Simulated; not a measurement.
# Ba on Nb(110): change of the work function

Aim: the work function of Nb(110) at several coverages of Ba (hollow site), and the dipole that each adsorbate carries.

Main program and level: unnamed code; plane-wave DFT, PBE, built-in PAW.

**1. The starting structure**

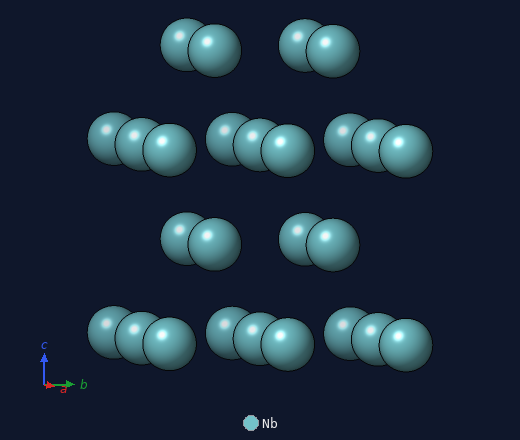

Start, viewed from the side, with the c axis up; niobium teal. 2×2×1 cells are drawn. Some periodic images of atoms are drawn too.

The cell holds 4 atoms: 4 Nb. Its edges and angles: a = 2.858 Å, b = 2.858 Å, c = 25.000 Å, α = 90.0°, β = 90.0°, γ = 70.5°. Vacuum lies along c.

**2. The clean slab**

The bare slab comes first, as the zero from which every change is counted. The two lowest layers are held at bulk places and the upper ones relax. The dipole correction removes the false field that a one-sided slab makes across the periodic vacuum, so each face gets a flat vacuum level of its own.

File input.yaml:

```yaml
crystal:
  lattice:
    - [2.3334523779, -1.65, 0.0]
    - [2.3334523779, 1.65, 0.0]
    - [0.0, 0.0, 25.0003571337]
  atoms:
    - { symbol: Nb, position: [0.0, 0.0, 0.3599948573] }
    - { symbol: Nb, position: [0.5, 0.5, 0.4533316191] }
    - { symbol: Nb, position: [0.0, 0.0, 0.5466683809] }
    - { symbol: Nb, position: [0.5, 0.5, 0.6400051427] }
kpoints:
  mp_grid: { grid: [12, 12, 1] }
hamiltonian:
  xc: pbe
scf:
  occupations: { method: fermi_dirac, width: 0.1 }
  convergence: { dr2_threshold: 1.0e-08 }
efield:
  axis: 3
  dipole_correction: true
  ramp_position: 0.97
  ramp_width: 0.06
relax:
  f_tol: 0.02
  max_steps: 60
  constraints: [{ sites: [0, 1] }]
output:
  write_potential: true
  write_density: true
  volumetric_format: npy
```

Command:

```
$ dft run input.yaml --threads 4 --pin off --max-ram 16384MiB --backend cpu --events-out ev --progress --plain --runs-dir out
```

Numbers of over 12 decimals in the logs are rounded to 6 here.

The log of the run:

```text
Engine: dft, aarch64-unknown-linux-gnu
Pseudopotentials: kind: paw
Pseudopotential: Nb, paw, valence charge 13, recommended cutoff 420 eV (normal), Nb.paw
Functional definition: PBE
  parameter kappa = 0.804
  parameter beta = 0.066725
  exchange = pbe_x(kappa = kappa, mu = beta*pi^2/3)
  correlation = pbe_c(beta = beta)
Crystal: 4 atoms, lattice volume = 192.513 Å³
Basis set: ecut = 420 eV, 3769 PW (Γ), exchange–correlation on 40×40×360 points (8 copies of the dense FFT grid, shifted against one another)
Bands: 32, of which v1, the nominal top of the filled ones, is band 26 counted from 1 (25 counted from 0)
Symmetry: 4 space group operations
k-points: 43 of 144
Non-local potential: Nb, projectors of the file, l = 0: 3, l = 1: 2, l = 2: 2, l = 3: 1
PAW form: soft (Blöchl's): semilocal exchange-correlation on the pseudo side does not see the compensation charge
PAW one-centre angular grid: Nb, 590 points (default); XC on 64 Gauss nodes
Initial density: superposition of atomic densities (neutral atoms: chi_scale 0, normalization atom), corrected by the library's trained network
Initial wavefunctions: pseudopotential atomic-orbital guess
Functional: x = pbe(κ = 0.804, μ = 0.219515), c = pbe(β = 0.066725)
SCF iter   1: F=—  HF=-18207.315250 eV  |F-HF|=—  |Δ(HF+E_count)|=         —  Δρ=9.75e-3  dr2=3.31e0  ethr=1.77e-3  p=0.000 e·Å  D=2.85e-14 V/Å  ΔV_dip=-0.00 eV  dr2_dipole=3.46e-7  V_vac-E_F(+/−)=4.87/4.87 eV  ⟨swp⟩=7.8  Hψ=6620  notcnv=0
efield: sawtooth ramp at fractional position 0.9700 (set: `efield.ramp_position`, or a place that a band, a saddle search or an elastic batch's reference lends), width 0.0600; the density the first Hamiltonian is built on has a dipole p = 0.000 e·Å; the dipole correction subtracts the counter field D = 2.85e-14 V/Å, which shifts the + side's vacuum level by -0.00 eV against the − side's; the planar-averaged density in the ramp window peaks in size at 3.8e-6 e/Å³
preconditioner: auto → LDOS  [metal: Δε(μ)=0.022 eV  Ē_g=3.353 eV  σ=0.100 eV  W_gap=0.06  n_scr=16 (ndim 8)  ℏωp=12.0 eV  f_vac=0.550  D(μ)=4.82/eV (n_scr^D=16)  β→1.0]
SCF iter   2: F=—  HF=-18207.212039 eV  |F-HF|=—  |Δ(HF+E_count)|=   1.03e-1  Δρ=3.07e-3  dr2=1.93e-1  ethr=1.77e-3  p=-0.000 e·Å  D=-8.90e-6 V/Å  ΔV_dip=0.00 eV  dr2_dipole=7.29e-7  V_vac-E_F(+/−)=4.49/4.49 eV  ⟨swp⟩=2.1  Hψ=1844  notcnv=0
SCF iter   3: F=—  HF=-18207.208750 eV  |F-HF|=—  |Δ(HF+E_count)|=   3.29e-3  Δρ=5.93e-4  dr2=5.77e-3  ethr=3.70e-4  p=-0.000 e·Å  D=-3.39e-6 V/Å  ΔV_dip=0.00 eV  dr2_dipole=4.12e-8  V_vac-E_F(+/−)=4.55/4.55 eV  ⟨swp⟩=1.2  Hψ=1387  notcnv=0
SCF iter   4: F=—  HF=-18207.208628 eV  |F-HF|=—  |Δ(HF+E_count)|=   1.22e-4  Δρ=1.54e-4  dr2=7.62e-5  ethr=1.11e-5  p=0.000 e·Å  D=1.41e-7 V/Å  ΔV_dip=-0.00 eV  dr2_dipole=3.45e-10  V_vac-E_F(+/−)=4.53/4.53 eV  ⟨swp⟩=2.0  Hψ=1725  notcnv=0
SCF iter   5: F=—  HF=-18207.208644 eV  |F-HF|=—  |Δ(HF+E_count)|=   1.67e-5  Δρ=3.90e-5  dr2=6.01e-6  ethr=1.47e-7  p=0.000 e·Å  D=1.87e-7 V/Å  ΔV_dip=-0.00 eV  dr2_dipole=7.25e-11  V_vac-E_F(+/−)=4.53/4.53 eV  ⟨swp⟩=2.6  Hψ=2386  notcnv=0
SCF iter   6: F=—  HF=-18207.208496 eV  |F-HF|=—  |Δ(HF+E_count)|=   1.48e-4  Δρ=1.47e-5  dr2=2.08e-6  ethr=1.16e-8  p=-0.000 e·Å  D=-1.64e-7 V/Å  ΔV_dip=0.00 eV  dr2_dipole=6.50e-12  V_vac-E_F(+/−)=4.53/4.53 eV  ⟨swp⟩=3.0  Hψ=2770  notcnv=0
SCF iter   7: F=—  HF=-18207.208496 eV  |F-HF|=—  |Δ(HF+E_count)|=   1.30e-7  Δρ=4.32e-6  dr2=5.36e-8  ethr=4.00e-9  p=-0.000 e·Å  D=-7.76e-8 V/Å  ΔV_dip=0.00 eV  dr2_dipole=3.69e-14  V_vac-E_F(+/−)=4.53/4.53 eV  ⟨swp⟩=2.1  Hψ=1842  notcnv=0
SCF iter   8: F=-18207.208496 eV  HF=-18207.208496 eV  |F-HF|=1.09e-8  |Δ(HF+E_count)|=   6.18e-8  Δρ=1.14e-6  dr2=3.95e-9  ethr=1.92e-11  p=-0.000 e·Å  D=-4.81e-8 V/Å  ΔV_dip=0.00 eV  dr2_dipole=1.22e-13  V_vac-E_F(+/−)=4.53/4.53 eV  ⟨swp⟩=10.7  Hψ=10042  notcnv=0
SCF 1 converged in 8 iterations: F = -18207.208496 eV  dr2 = 3.95e-9
  greatest PAW one-centre occupation: 0.998 electrons in one spin orbital (limit 2), on the Nb atom at site 1 (counted from 0), in its partial waves of l = 0
relax step   1: F+E_penalty+E_count = -18207.20849629 eV  Δ(F+E_penalty+E_count) = +0.000e0 eV  max|allowed force component| = 3.894e-1 eV/Å  Δτ_max = 0.0000 Å  (8 SCF iters, accepted)
Initial density: handed on by an earlier stage of this run
Initial wavefunctions: those handed on with the density
iter 1 solved again at ethr=8.91e-4 eV; its pass at ethr=3.10e-3 eV (dr2=4.63e-1 eV) is discarded
SCF iter   1: F=—  HF=-18207.238086 eV  |F-HF|=—  |Δ(HF+E_count)|=         —  Δρ=7.19e-3  dr2=5.38e-1  ethr=8.91e-4  p=0.000 e·Å  D=2.41e-7 V/Å  ΔV_dip=-0.00 eV  dr2_dipole=3.75e-2  V_vac-E_F(+/−)=4.55/4.55 eV  ⟨swp⟩=1.5  Hψ=5041  notcnv=0
efield: sawtooth ramp at fractional position 0.9700 (set: `efield.ramp_position`, or a place that a band, a saddle search or an elastic batch's reference lends), width 0.0600; the density the first Hamiltonian is built on has a dipole p = 0.000 e·Å; the dipole correction subtracts the counter field D = 2.41e-7 V/Å, which shifts the + side's vacuum level by -0.00 eV against the − side's; the planar-averaged density in the ramp window peaks in size at 1.7e-6 e/Å³
eigensolver tolerance schedule calibrated: the retry pair's looser diagonalisation under-reported the residual by θ = 0.14 (0.26/decade); ethr = c·dr2/N_el runs at the constant in force after the calibration composes with the one it found (an armed cap, an earlier calibration), c = 1.5e-2
preconditioner: auto → LDOS  [metal: Δε(μ)=0.018 eV  Ē_g=3.370 eV  σ=0.100 eV  W_gap=0.04  n_scr=16 (ndim 8)  ℏωp=12.0 eV  f_vac=0.554  D(μ)=5.21/eV (n_scr^D=16)  β→1.0]
SCF iter   2: F=—  HF=-18207.209041 eV  |F-HF|=—  |Δ(HF+E_count)|=   2.90e-2  Δρ=3.22e-3  dr2=5.71e-2  ethr=1.58e-4  p=0.007 e·Å  D=6.44e-3 V/Å  ΔV_dip=-0.16 eV  dr2_dipole=5.95e-4  V_vac-E_F(+/−)=4.37/4.53 eV  ⟨swp⟩=3.3  Hψ=2989  notcnv=0
SCF iter   3: F=—  HF=-18207.204925 eV  |F-HF|=—  |Δ(HF+E_count)|=   4.12e-3  Δρ=1.43e-3  dr2=1.52e-2  ethr=1.68e-5  p=0.003 e·Å  D=2.81e-3 V/Å  ΔV_dip=-0.07 eV  dr2_dipole=7.68e-6  V_vac-E_F(+/−)=4.46/4.54 eV  ⟨swp⟩=3.1  Hψ=2994  notcnv=0
SCF iter   4: F=—  HF=-18207.202556 eV  |F-HF|=—  |Δ(HF+E_count)|=   2.37e-3  Δρ=3.42e-4  dr2=7.98e-4  ethr=4.45e-6  p=0.004 e·Å  D=3.39e-3 V/Å  ΔV_dip=-0.08 eV  dr2_dipole=2.68e-7  V_vac-E_F(+/−)=4.44/4.53 eV  ⟨swp⟩=2.6  Hψ=2412  notcnv=0
SCF iter   5: F=—  HF=-18207.202526 eV  |F-HF|=—  |Δ(HF+E_count)|=   3.08e-5  Δρ=9.09e-5  dr2=2.93e-5  ethr=2.34e-7  p=0.004 e·Å  D=3.58e-3 V/Å  ΔV_dip=-0.09 eV  dr2_dipole=4.90e-7  V_vac-E_F(+/−)=4.44/4.53 eV  ⟨swp⟩=3.2  Hψ=2733  notcnv=0
SCF iter   6: F=—  HF=-18207.202389 eV  |F-HF|=—  |Δ(HF+E_count)|=   1.36e-4  Δρ=2.49e-5  dr2=4.44e-6  ethr=8.60e-9  p=0.004 e·Å  D=3.50e-3 V/Å  ΔV_dip=-0.09 eV  dr2_dipole=1.74e-6  V_vac-E_F(+/−)=4.44/4.53 eV  ⟨swp⟩=3.0  Hψ=2702  notcnv=0
SCF iter   7: F=—  HF=-18207.202390 eV  |F-HF|=—  |Δ(HF+E_count)|=   4.75e-7  Δρ=7.49e-6  dr2=1.67e-7  ethr=1.30e-9  p=0.004 e·Å  D=3.50e-3 V/Å  ΔV_dip=-0.09 eV  dr2_dipole=3.60e-9  V_vac-E_F(+/−)=4.44/4.53 eV  ⟨swp⟩=2.7  Hψ=2650  notcnv=0
SCF iter   8: F=-18207.202390 eV  HF=-18207.202390 eV  |F-HF|=1.21e-8  |Δ(HF+E_count)|=   1.49e-7  Δρ=1.97e-6  dr2=9.36e-9  ethr=2.94e-12  p=0.004 e·Å  D=3.48e-3 V/Å  ΔV_dip=-0.09 eV  dr2_dipole=2.91e-9  V_vac-E_F(+/−)=4.44/4.53 eV  ⟨swp⟩=8.0  Hψ=10634  notcnv=0
SCF 2 converged in 8 iterations: F = -18207.202390 eV  dr2 = 9.36e-9
  greatest PAW one-centre occupation: 0.998 electrons in one spin orbital (limit 2), on the Nb atom at site 2 (counted from 0), in its partial waves of l = 0
relax step   2: F+E_penalty+E_count = -18207.20238997 eV  Δ(F+E_penalty+E_count) = +6.106e-3 eV  max|allowed force component| = 5.460e-1 eV/Å  Δτ_max = 0.1121 Å  (8 SCF iters, rejected (line search))
SCF iter   1: F=—  HF=-18207.232317 eV  |F-HF|=—  |Δ(HF+E_count)|=         —  Δρ=3.81e-3  dr2=1.71e-1  ethr=2.81e-3  p=0.004 e·Å  D=3.48e-3 V/Å  ΔV_dip=-0.09 eV  dr2_dipole=1.74e-2  V_vac-E_F(+/−)=4.43/4.51 eV  ⟨swp⟩=3.3  Hψ=2664  notcnv=0
efield: sawtooth ramp at fractional position 0.9700 (set: `efield.ramp_position`, or a place that a band, a saddle search or an elastic batch's reference lends), width 0.0600; the density the first Hamiltonian is built on has a dipole p = 0.004 e·Å; the dipole correction subtracts the counter field D = 3.48e-3 V/Å, which shifts the + side's vacuum level by -0.09 eV against the − side's; the planar-averaged density in the ramp window peaks in size at 6.3e-7 e/Å³
preconditioner: auto → LDOS  [metal: Δε(μ)=0.008 eV  Ē_g=3.319 eV  σ=0.100 eV  W_gap=0.02  n_scr=16 (ndim 8)  ℏωp=12.0 eV  f_vac=0.550  D(μ)=5.23/eV (n_scr^D=16)  β→1.0]
SCF iter   2: F=—  HF=-18207.224854 eV  |F-HF|=—  |Δ(HF+E_count)|=   7.46e-3  Δρ=1.60e-3  dr2=1.23e-2  ethr=3.28e-4  p=0.001 e·Å  D=6.92e-4 V/Å  ΔV_dip=-0.02 eV  dr2_dipole=1.65e-4  V_vac-E_F(+/−)=4.51/4.53 eV  ⟨swp⟩=2.0  Hψ=2164  notcnv=0
SCF iter   3: F=—  HF=-18207.224245 eV  |F-HF|=—  |Δ(HF+E_count)|=   6.09e-4  Δρ=7.77e-4  dr2=4.90e-3  ethr=2.36e-5  p=0.002 e·Å  D=2.17e-3 V/Å  ΔV_dip=-0.05 eV  dr2_dipole=2.59e-4  V_vac-E_F(+/−)=4.47/4.53 eV  ⟨swp⟩=3.0  Hψ=2617  notcnv=0
SCF iter   4: F=—  HF=-18207.223484 eV  |F-HF|=—  |Δ(HF+E_count)|=   7.61e-4  Δρ=1.96e-4  dr2=2.48e-4  ethr=9.42e-6  p=0.002 e·Å  D=1.60e-3 V/Å  ΔV_dip=-0.04 eV  dr2_dipole=3.10e-5  V_vac-E_F(+/−)=4.49/4.53 eV  ⟨swp⟩=2.2  Hψ=1964  notcnv=0
SCF iter   5: F=—  HF=-18207.223476 eV  |F-HF|=—  |Δ(HF+E_count)|=   7.80e-6  Δρ=5.31e-5  dr2=1.59e-5  ethr=4.77e-7  p=0.001 e·Å  D=1.41e-3 V/Å  ΔV_dip=-0.04 eV  dr2_dipole=1.61e-7  V_vac-E_F(+/−)=4.49/4.53 eV  ⟨swp⟩=2.1  Hψ=1981  notcnv=0
SCF iter   6: F=—  HF=-18207.223476 eV  |F-HF|=—  |Δ(HF+E_count)|=   2.05e-7  Δρ=1.30e-5  dr2=6.56e-7  ethr=3.06e-8  p=0.002 e·Å  D=1.41e-3 V/Å  ΔV_dip=-0.04 eV  dr2_dipole=8.06e-8  V_vac-E_F(+/−)=4.49/4.53 eV  ⟨swp⟩=2.4  Hψ=2256  notcnv=0
SCF iter   7: F=—  HF=-18207.223328 eV  |F-HF|=—  |Δ(HF+E_count)|=   1.48e-4  Δρ=4.70e-6  dr2=9.78e-8  ethr=1.26e-9  p=0.001 e·Å  D=1.40e-3 V/Å  ΔV_dip=-0.04 eV  dr2_dipole=1.71e-8  V_vac-E_F(+/−)=4.49/4.53 eV  ⟨swp⟩=3.0  Hψ=2696  notcnv=0
SCF iter   8: F=-18207.223328 eV  HF=-18207.223328 eV  |F-HF|=7.52e-9  |Δ(HF+E_count)|=   5.84e-8  Δρ=1.53e-6  dr2=8.78e-9  ethr=1.92e-11  p=0.001 e·Å  D=1.41e-3 V/Å  ΔV_dip=-0.04 eV  dr2_dipole=7.69e-10  V_vac-E_F(+/−)=4.49/4.53 eV  ⟨swp⟩=8.5  Hψ=10262  notcnv=0
SCF 3 converged in 8 iterations: F = -18207.223328 eV  dr2 = 8.78e-9
relax step   3: F+E_penalty+E_count = -18207.22332794 eV  Δ(F+E_penalty+E_count) = -1.483e-2 eV  max|allowed force component| = 4.453e-3 eV/Å  Δτ_max = 0.0537 Å  (8 SCF iters, accepted)
NSCF: frozen V_eff on 43 k-points
the search or the solves at the SCF's close seem to have found levels that the self-consistency loop had missed (the run counts 1). By its estimate they hold under 1e-12 electrons; where the run keeps them, the occupations were computed again with them
WARN: The output density's exchange-correlation potential varies sharply where the density is thin. Do not read a vacuum level from v_tot or v_xc, or from such a field of the output density. On a cell that repeats whose density bears no net charge and no dipole along the vacuum's axis use v_es (v_loc + v_h of the components); under efield.dipole_correction with no amplitude use v_es + v_field, which holds any externa [...]
SCF converged after 8 iterations
Free energy (F): -18207.223328 eV
Harris-Foulkes:  -18207.223328 eV  (|F-HF|=7.52e-9)
Internal energy: -18207.049194 eV  (E = F + TS)
E sigma→0 (E₀):  -18207.136261 eV
Entropy (-TS):   -0.174134 eV (-43.533 meV/atom)
Fermi energy:    4.006922 eV
Dipole field:    D = 0.001448 V/Å  (p = 0.001540 e·Å, saw-weighted, corrected)
Work function:   Φ+ = 4.4924 eV   Φ− = 4.5286 eV
Levels:          The Fermi level and band energies are counted from a zero that moves with the ramp; work functions are not
--- Per-component energies (eV) ---
  E_band       = -991.310335
  E_kinetic    = 1574.965992
  E_local      = -56308.310316  (includes V_loc(G=0)·N_el)
  E_nonlocal   = 481.684186
  E_hartree    = 27269.689835
  E_xc         = -699.311284
  E_vxc        = -847.940008  (∫ρ·V_xc dr)
  E_paw        = -12294.007992  (= ΣΔE_a)
  E_vpaw       = -431.089472  (= ΣTr[D̂ρ^β])
  E_aug_tail   = 0.000027  (compensation charges beyond the density's cutoff)
  E_efield     = 0.000001  (sawtooth field / dipole correction)
  E_vefield    = 0.000464  (∫n·V_field dr)
  E_ewald      = 21768.240357
  E_smearing   = -0.174134  (= −TS)
  E_closure    = -0.000000  (closes the sum)
  Σ components = -18207.223328   (vs F -18207.223328, Δ=0.00e0)
--- Forces (eV/Å), atoms counted from 1 ---
  atom   1  Nb     0.00000000     0.00000000     0.34062171
  atom   2  Nb     0.00000000     0.00000000    -0.33312918
  atom   3  Nb     0.00000000     0.00000000    -0.00306056
  atom   4  Nb     0.00000000     0.00000000    -0.00445312
  max |Σ_I F_I| component: 2.11e-5 eV/Å
--- Band table (eV; the first three rows and the last of 43) ---
  k-point 0: bands = [... 22 lower, 3.4466, 3.5123, 3.6764, 4.0611, 4.1727, 4.6389, 4.6520, 5.6784, ... 2 higher]
  k-point 1: bands = [... 22 lower, 3.4048, 3.4548, 3.6401, 4.0028, 4.2565, 4.3791, 4.7400, 5.2644, ... 2 higher]
  k-point 2: bands = [... 22 lower, 3.1785, 3.3530, 3.5747, 3.7357, 3.8698, 4.4583, 4.7888, 5.0334, ... 2 higher]
  k-point 42: bands = [... 22 lower, 2.6735, 3.3174, 3.8761, 5.5518, 5.7661, 6.0386, 6.2753, 6.6835, ... 2 higher]
--- Relaxed structure (3 steps of the walk, 2 accepted, 0 SCFs on fresh bases) ---
  F+E_penalty+E_count = -18207.22332794 eV   max|allowed force component| = 4.453e-3 eV/Å
  atoms:
    - { symbol: Nb, position: [0.0, 0.0, 0.359995] }
    - { symbol: Nb, position: [0.5, 0.5, 0.4533316191] }
    - { symbol: Nb, position: [0.0, 0.0, 0.547835] }
    - { symbol: Nb, position: [0.5, 0.5, 0.637856] }
```

Wall time 15 s (4 threads of Arm Neoverse V2, shared host); peak memory 0.57 GiB; 58 s of CPU time.

Relaxation path:

```csv
step,energy less that of the first step (eV),largest force component (eV/Å)
1,0.0000,0.3894
2,0.0061,0.5460
3,-0.0148,0.0045
```

Relaxation step 2 was tried and not accepted.

The run keeps the 4 symmetry operations that it works with, so distortions that break them were not tested.

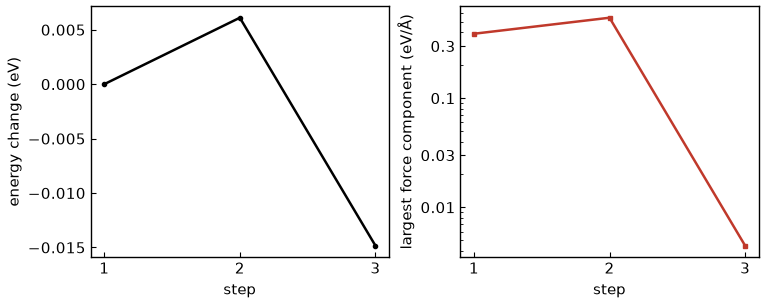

Energy and largest force along the relaxation.

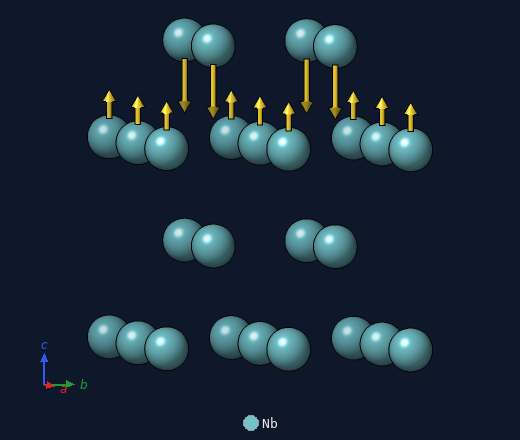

Displacements in the relaxation, exaggerated; the longest in the cell stands for 0.05 Å. 2×2×1 cells are drawn. Some periodic images of atoms are drawn too.

The atoms that moved most (Å):

```csv
atom,dx,dy,dz,length
Nb4,0.000,0.000,-0.054,0.054
Nb3,0.000,0.000,0.029,0.029
```

Final coordinates:

```xyz
4
Lattice="2.3335 -1.6500 0.0000 2.3335 1.6500 0.0000 0.0000 0.0000 25.0004" Properties=species:S:1:pos:R:3
Nb    0.0000    0.0000    9.0000
Nb    2.3335    0.0000   11.3335
Nb    0.0000    0.0000   13.6961
Nb    2.3335    0.0000   15.9466
```

This step gave:

```
energy at zero smearing        : -18207.1363 eV
work function, upper face      : 4.492 eV
work function, lower face      : 4.529 eV
dipole along the normal        : 0.001540 e·Å
step between the vacuum levels : -0.03619 eV
```

Running mean over 2.333 Å of the planar mean; the ramp of the sawtooth is left out. Table of electron's electrostatic potential energy less the Fermi level by z:

```csv
z (Å),electron's electrostatic potential energy less the Fermi level (eV)
4,4.53
5,4.51
6,4.34
7,2.78
8,-5.88
9,-11.0
10,-11.0
11,-10.9
12,-10.8
13,-10.7
14,-11.2
15,-11.8
16,-11.1
17,-5.33
18,2.95
19,4.33
20,4.48
21,4.49
```

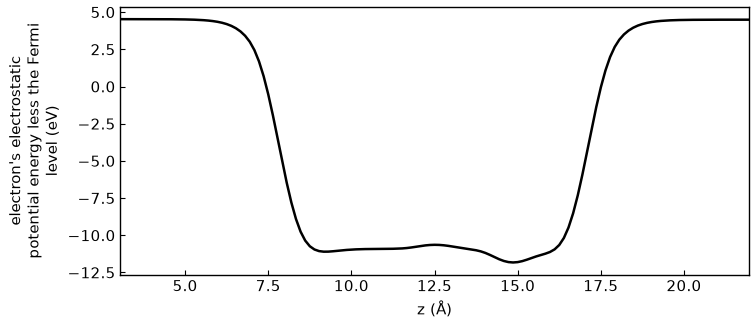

Electron's electrostatic potential energy less the Fermi level against z.

The relaxation took 3 steps and lowered the energy by 0.015 eV; the largest force on the free atoms ends at 0.0045 eV/Å.

The work function of the upper face is 4.49 eV.

(Continued in part 2 of 4.)

[Logs are printed without paths, hosts, clocks, repeated set-up lines and the standing remarks that a program may print on its own settings, such as how far it seeks lower states.]

[Hosts, paths, dates, database ids (printed as entryN), source tags and the programs' standing remarks are cut or masked in the printed files.]

[Maps of the electrostatic potential energy from the program leave out the sawtooth potential of an applied field or a dipole correction, so their vacuum need not be flat; planar profiles and work functions include it.]
